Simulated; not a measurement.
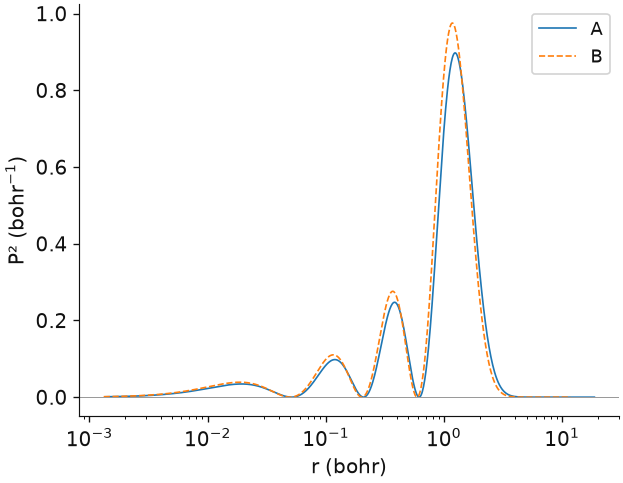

Two nuclei with the same 37 electrons, [Kr] 5s1 (high spin), were computed: Rb; Sr⁺. All numbers are computed, not measured: scalar-relativistic Kohn-Sham, LB94 model potential, spin-polarised, spherical densities, finite nucleus (the in-house radial solver).

The plot shows P² of the 4s up orbital in both runs (large components where relativistic).

**Assign A and B.**

A is Rb (⟨r⟩ = 1.44 bohr, eigenvalue −37.0 eV); B is Sr⁺ (⟨r⟩ = 1.34 bohr, eigenvalue −53.2 eV). The larger nuclear charge pulls the orbital in.

Run times: of two timed runs behind this, the shorter took 6.1 s of wall time and the longer 9.5 s, on one thread (processor not recorded).
